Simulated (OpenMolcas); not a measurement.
## Single-point calculation of AlH₃ (part 1 of 2)

System: AlH₃, SMILES [AlH3].
Method: CASPT2/ANO-S-VDZP (OpenMolcas 26.06).

The geometry comes from this level: PBE0-D4/def2-TZVP.

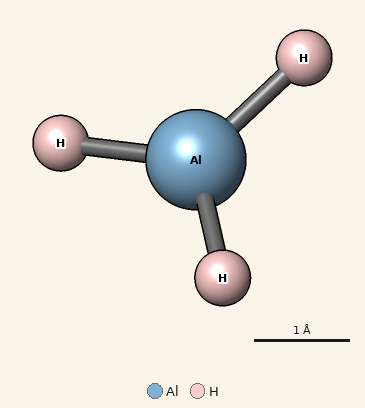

Figure 1. The structure as given in the input (ball-and-stick view, seen at a tilt). Sticks mark near contacts. Bond lengths as drawn: Al–H 1.59 Å.

## Input file
```
* AlH3 CASPT2

&GATEWAY
  Coord
  4
  angstrom
  Al       0.013700      -0.014800      -0.005100
  H        0.633200       0.670900       1.283600
  H       -1.340800      -0.832000       0.105100
  H        0.749400       0.115700      -1.403900
  Basis=ANO-S-VDZP
  Group=NoSym
  RICD

&SEWARD

&RASSCF
  FileOrb=$CurrDir/step2.RasOrb
  Spin=1
  Nactel=6 0 0
  Inactive=5
  Ras2=7
  OrbListing=Few
  OrbAppear=Compact

&CASPT2
  Imaginary=0.3
```

Machine: 1 thread of AMD EPYC (Zen 3), 192 GiB of memory available, shared host.

Command:
```bash
export MOLCAS_MEM=1860
pymolcas step5.inp > step5.log
```

## Log
```
--- Start Module: gateway ---

                                              &GATEWAY

                       available to each process: 1.9 GB of memory, 1 thread

++    Symmetry information:
      ---------------------

                    Character Table for C1

                             E
                    a        1  x, y, xy, Rz, z, xz, Ry, yz, Rx, I
--

++    Basis set information:
      ----------------------

      Basis set label: AL.ANO-S...4S3P1D.

      Electronic valence basis set:
      ------------------
      Associated Effective Charge  13.000000 au
      Associated Actual Charge     13.000000 au
      Nuclear Model: Point charge

      Shell  nPrim  nBasis  Cartesian Spherical Contaminant
         s      13       4        X
         p      10       3        X
         d       4       1                 X

      Basis set label: H.ANO-S...2S1P.

      Electronic valence basis set:
      ------------------
      Associated Effective Charge   1.000000 au
      Associated Actual Charge      1.000000 au
      Nuclear Model: Point charge

      Shell  nPrim  nBasis  Cartesian Spherical Contaminant
         s       7       2        X
         p       3       1        X
--

++    Molecular structure info:
      -------------------------

                    ************************************************
                    **** Cartesian Coordinates / bohr, angstrom ****
                    ************************************************

     Center  Label                x              y              z                     x              y              z
        1      AL1              0.025889      -0.027968      -0.009638              0.013700      -0.014800      -0.005100
        2      H2               1.196575       1.267817       2.425652              0.633200       0.670900       1.283600
        3      H3              -2.533745      -1.572252       0.198610             -1.340800      -0.832000       0.105100
        4      H4               1.416161       0.218641      -2.652987              0.749400       0.115700      -1.403900

                    ***************************************
                    *    InterNuclear Distances / bohr    *
                    ***************************************

               1 AL1           2 H2            3 H3            4 H4
    1 AL1      0.000000
    2 H2       2.996698        0.000000
    3 H3       2.996649        5.190471        0.000000
    4 H4       2.996826        5.190526        5.190439        0.000000

                    *******************************************
                    *    InterNuclear Distances / angstrom    *
                    *******************************************

               1 AL1           2 H2            3 H3            4 H4
    1 AL1      0.000000
    2 H2       1.585784        0.000000
    3 H3       1.585759        2.746679        0.000000
    4 H4       1.585852        2.746708        2.746662        0.000000

                    **************************************
                    *    Valence Bond Angles / degree    *
                    **************************************
                          Atom centers                 Phi
                      2 H2       1 AL1      3 H3       120.00
                      2 H2       1 AL1      4 H4       120.00
                      3 H3       1 AL1      4 H4       120.00
--

            Nuclear Potential Energy             13.59219081 au

--- Stop Module: gateway /rc=_RC_ALL_IS_WELL_ ---

--- Start Module: seward ---

                                              &SEWARD

                       available to each process: 1.9 GB of memory, 1 thread

               SEWARD will generate:
                  Multipole Moment integrals up to order  2
                  Kinetic Energy integrals
                  Nuclear Attraction integrals (point charge)
                  One-Electron Hamiltonian integrals
                  Velocity integrals
                  Orbital angular momentum around (  0.0259  -0.0280  -0.0096 )
                  Velocity quadrupole around (  0.0259  -0.0280  -0.0096 )
                  RI decomposed two-electron repulsion integrals stored Cholesky style
                   - acCD auxiliary basis
                   - CD Threshold:   1.00E-04

                   Integrals are discarded if absolute value <: 1.00E-14
                   Integral cutoff threshold is set to       <: 1.00E-16

            Nuclear Potential Energy             13.59219081 au

      Basis set specifications :
      Symmetry species         a
      Basis functions           33

--- Stop Module: seward /rc=_RC_ALL_IS_WELL_ ---

--- Start Module: rasscf ---

                                              &RASSCF

                       available to each process: 1.9 GB of memory, 1 thread

      Header of the ONEINT file:
      --------------------------

      OrdInt status: non-squared

      Cartesian coordinates in angstrom:
      -----------------------------------------------------
      No.  Label        X            Y            Z
      -----------------------------------------------------
       1   AL1        0.01370000  -0.01480000  -0.00510000
       2   H2         0.63320000   0.67090000   1.28360000
       3   H3        -1.34080000  -0.83200000   0.10510000
       4   H4         0.74940000   0.11570000  -1.40390000
      -----------------------------------------------------
      Nuclear repulsion energy =   13.59219081

++    Wave function specifications:
      -----------------------------

      Number of closed shell electrons          10
      Number of electrons in active shells       6
      Max number of holes in RAS1 space          0
      Max nr of electrons in RAS3 space          0
      Number of inactive orbitals                5
      Number of active orbitals                  7
      Number of secondary orbitals              21
      Spin quantum number                      0.0
      State symmetry                             1
--

++    Orbital specifications:
      -----------------------

      Symmetry species                           1
                                                 a
      Frozen orbitals                            0
      Inactive orbitals                          5
      Active orbitals                            7
      RAS1 orbitals                              0
      RAS2 orbitals                              7
      RAS3 orbitals                              0
      Secondary orbitals                        21
      Deleted orbitals                           0
      Number of basis functions                 33
--

++    CI expansion specifications:
      ----------------------------

      Number of CSFs                           490
      Number of spin combinations              630
      Number of determinants                  1225
      Number of root(s) required                 1
      Root chosen for geometry opt.              1
      CI root used                               1

      highest root included in the CI            1
      max. size of the explicit Hamiltonian    200
--

++    Optimization specifications:
      ----------------------------

      RASSCF algorithm: LK RI/DF
      Maximum number of macro iterations       200
      Maximum number of SX iterations          100
      Threshold for RASSCF energy            1.000E-08
      Threshold for max MO rotation          1.000E-01
      Threshold for max BLB element          1.000E-04
      Level shift parameter                  5.000E-01
      Make Quasi-Newton update
--

      The MO-coefficients are taken from the file:
      step2.RasOrb
      Title: RASSCF average (pseudo-natural) orbitals

      Total molecular charge    0.00

      ************************************************************************************************************************
      *                                            Wave function control section                                             *
      ************************************************************************************************************************

                                         RASSCF iterations: Energy and convergence statistics
                                         ----------------------------------------------------

          iter iter root      energy       change     param      element    value   shift minimum  type update hh:mm:ss
 Nr of preliminary CI iterations:   3
        1   1    3    1  -243.68449796    0.00E+00   2.88E-05    8  22 1 -1.06E-05   0.03   0.00    SX    NO    0:00:00
        2   1    3    1  -243.68449797   -4.77E-10  -1.38E-05    8  21 1  3.30E-06   0.03   0.00    SX    NO    0:00:00
        3   1    2    1  -243.68449797   -4.84E-11   6.24E-06    8  21 1  1.21E-06   0.03   0.00    SX    NO    0:00:00
        4   4    3    1  -243.68449804   -7.44E-08*  1.94E-05    8  22 1  7.90E-06   0.03   0.00    SX    NO    0:00:00
        5   1    3    1  -243.68449804   -3.09E-10  -1.50E-05    8  21 1 -2.30E-06   0.03   1.30    QN   YES    0:00:00
      Convergence after  5 iterations
        6   1    3    1  -243.68449804   -3.93E-11  -1.50E-05    8  22 1 -4.88E-07   0.03   1.30    QN   YES    0:00:00

      ************************************************************************************************************************
                                                      Wave function printout:
                       occupation of active orbitals, and spin coupling of open shells (u,d: Spin up or down)
      ************************************************************************************************************************

      Note: transformation to natural orbitals
      has been made, which may change the order of the CSFs.

      printout of CI-coefficients larger than  0.05 for root  1
      energy=    -243.684498
      conf/sym  1111111     Coeff  Weight
             1  2220000   0.98208 0.96447
            14  2202000  -0.05943 0.00353
            16  2200200  -0.05281 0.00279
            18  2200ud0  -0.05958 0.00355
            19  2200020  -0.05239 0.00274
            46  2020200  -0.06090 0.00371
            61  ud20u0d  -0.07977 0.00636

      Natural orbitals and occupation numbers for root  1
      sym 1:   1.983297   1.975498   1.969358   0.008908   0.031887   0.015219   0.015832

      ************************************************************************************************************************
      *                                                    Final results                                                     *
      ************************************************************************************************************************

++    Final optimization conditions:
      ------------------------------

      Average CI energy                            -243.68449804
      RASSCF energy for state  1                   -243.68449804
      Super-CI energy                                -0.00000000
      RASSCF energy change                            0.00000000
      Max change in MO coefficients              -2.016E-05
      Max non-diagonal density matrix element    -1.500E-05
      Maximum BLB matrix element                 -4.876E-07
      (orbital pair   8,  22 in symmetry   1)
      Norm of electronic gradient            1.026E-06
--

      Final state energy(ies):
      ------------------------

::    RASSCF root number  1 Total energy:   -243.68449804

++    Molecular orbitals:
      -------------------

      Pseudonatural active orbitals and approximate occupation numbers

      MOLECULAR ORBITALS FOR SYMMETRY SPECIES 1: a
```

The OpenMolcas run behind this (4 atoms in its input) took 3.9 s (wall time) on one thread of AMD EPYC 7R43 (Zen 3). The machine was shared with other jobs.
